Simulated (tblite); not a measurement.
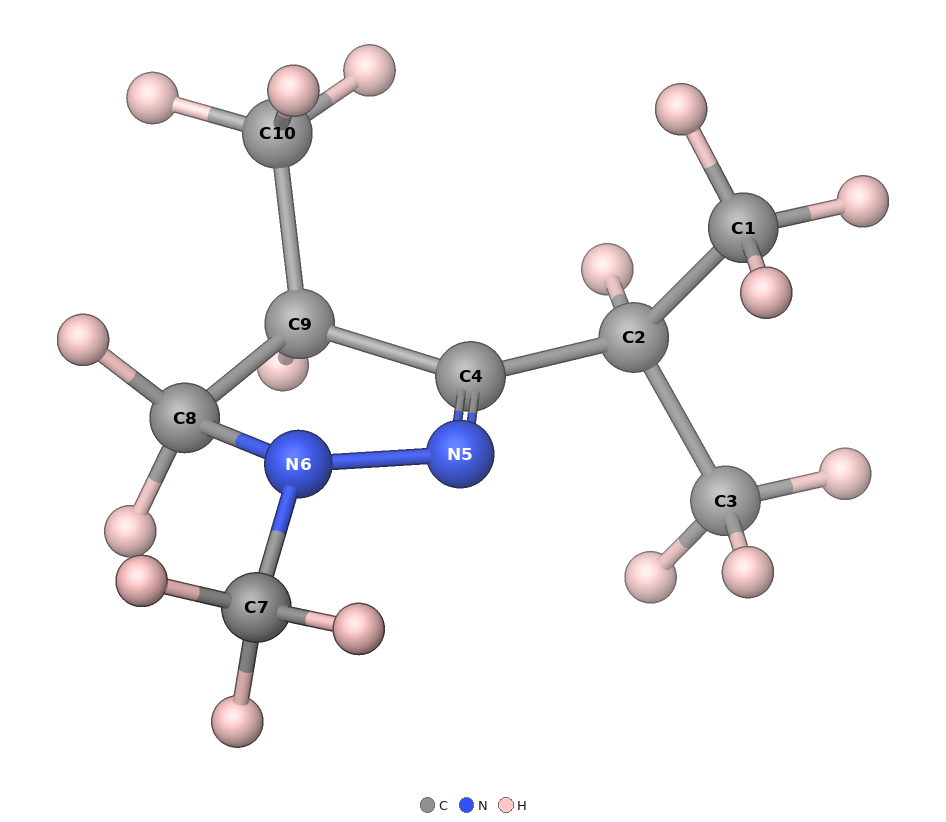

Atoms fade into the background with distance from the viewer. Computed geometry: GFN2-xTB optimisation. A GFN2-xTB frequency run at this geometry shows a minimum.

**What is the conformation of the ring C4–N5–N6–C8–C9?**

It is an envelope, with C8 as the flap. The Cremer–Pople amplitude Q is 0.17 Å.

**Give the torsion angles round the ring, beginning with the bond from its second to its third atom.**

13°, −18°, 15°, −9°, −2°.
